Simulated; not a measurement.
# CHBClGe (SMILES [BH+][C+]1[Cl+][Ge-2]1) (charge +1): what the fields show

```xyz
5

C     0.3948   -0.2372   -0.0937
B     0.6139    1.0708   -0.5426
Cl   -0.0830   -0.9472    1.4437
Ge    0.4870   -1.9650   -0.8784
H     0.8330    2.1059   -1.0626
```

Geometry: PBE0-D3(BJ)/pcseg-1.

Method: isolated molecule in a Gaussian basis; Kohn-Sham density functional theory, functional PBE0.

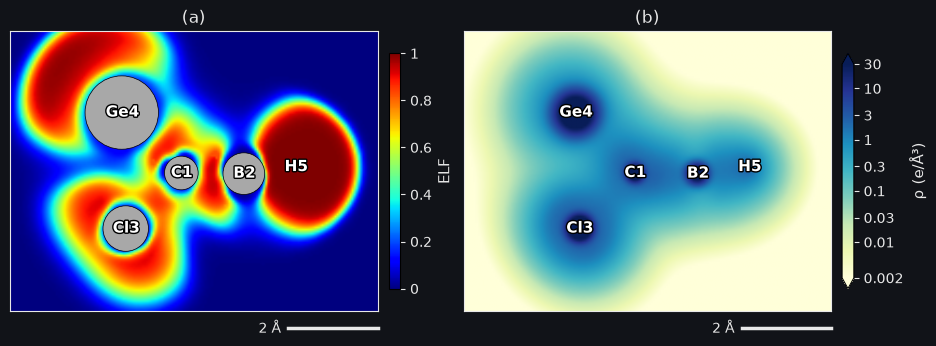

Figure 1. (a) ELF; (b) total electron density on the molecular plane. Grey discs cover the atomic cores in the ELF map.

Q: Describe what can be read from this map.

A: Atoms in the plane: C, B, Cl, Ge and H.
C–B (1.40 Å): the density is about 1.8 e/Å³ at the midpoint; the ELF peaks at about 0.95 between the atoms (a covalent bond).
C–Cl (1.76 Å): ρ at the midpoint is about 1.3 e/Å³; the ELF peaks at about 0.85 between the atoms, as expected for a covalent bond.
C–Ge (1.90 Å): the density is about 0.89 e/Å³ at the midpoint; the ELF peaks at about 0.90 in the valence shell of C, 0.7 Å from its nucleus, and is about 0.55 at the midpoint.
Ge–Cl (2.60 Å): the density is about 0.36 e/Å³ at the midpoint; the ELF peaks at about 0.70 in the valence shell of Cl, 0.8 Å from its nucleus, and is about 0.30 at the midpoint.
B–H (1.18 Å): ρ at the midpoint is about 1.4 e/Å³; the ELF climbs to about 1 towards the hydrogen, as it does in any bond to H: an ordinary covalent bond to hydrogen.
The ELF also peaks beside Cl3, away from the bonds: lone-pair regions.

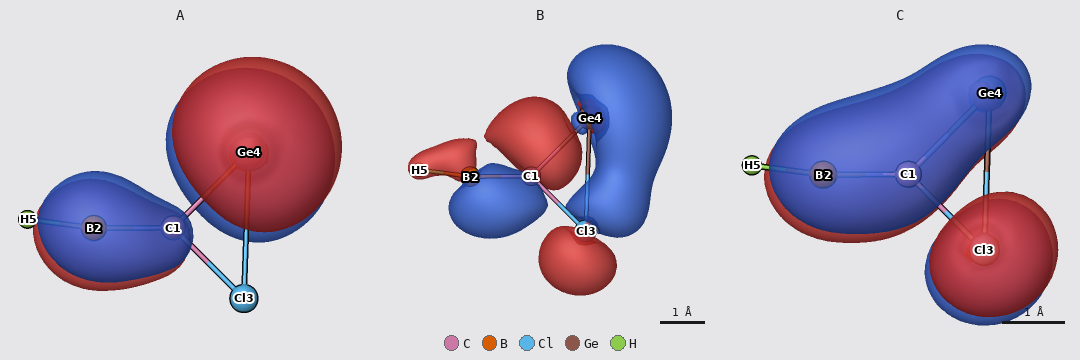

Figure 2. Three frontier orbitals at ±0.08 Å⁻³ᐟ² (red and blue are the two phases), in no order.

Q: Order the three orbitals by energy and name them.

A: B is the HOMO−1 (−13.82 eV). Its weight (Hirshfeld) is mainly on Ge4 (about 40 %), C1 (about 25 %), Cl3 (about 20 %) and B2 (about 10 %); it is symmetric in the molecular plane (an in-plane orbital: σ, lone-pair or in-plane π type). C is the HOMO (−12.52 eV). Its weight (Hirshfeld) is mainly on C1 (about 35 %), Cl3 (about 30 %), B2 (about 20 %) and Ge4 (about 15 %); it changes sign across the molecular plane (π type); π-bonding across C1–B2 and C1–Ge4; π-antibonding (a node) across C1–Cl3 and Cl3–Ge4. A is the LUMO (−8.37 eV). It lies mainly on Ge4 (about 75 %), B2 (about 15 %) and C1 (about 10 %); it changes sign across the molecular plane (π type); π-bonding across C1–B2.

Q: What is the HOMO–LUMO gap?

A: 4.15 eV between the orbital energies.

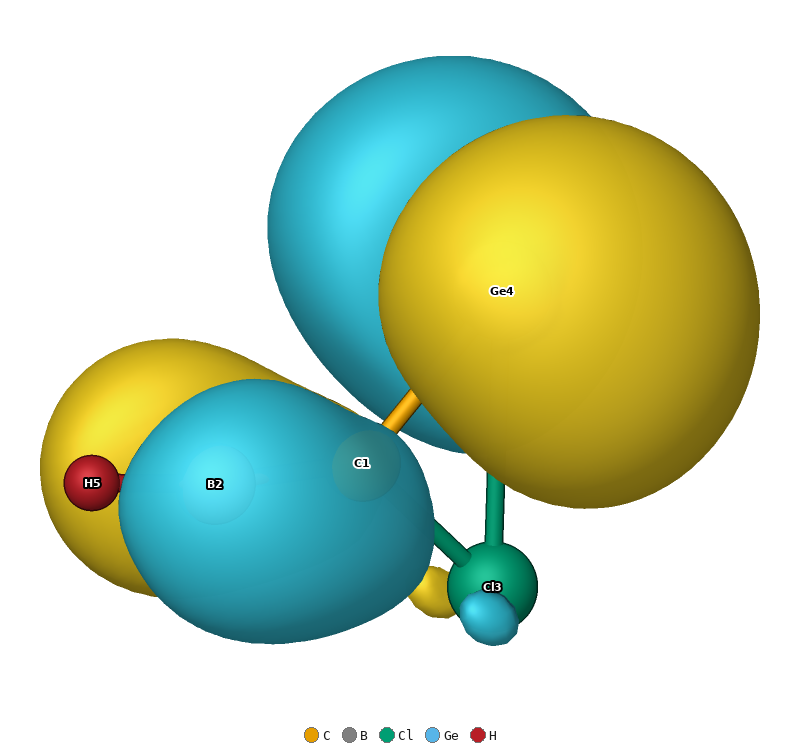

Figure 3. The LUMO at ±0.06 Å⁻³ᐟ² (yellow and cyan are the two phases), seen at a tilt.

Q: What is the character of this orbital?

A: It lies mainly on Ge4 (about 75 %), B2 (about 15 %) and C1 (about 10 %); it changes sign across the molecular plane (π type); π-bonding across C1–B2. Its energy is −8.37 eV.

The run behind this (5 atoms in its input) needed 9.9 s of wall time on one thread of Arm Neoverse V1. Launch command: `dft run input.yaml --threads 1 --pin off --max-ram 2610MiB --events-out events.jsonl --progress --plain --runs-dir runs`. The host was shared with other jobs. The program was a development build.
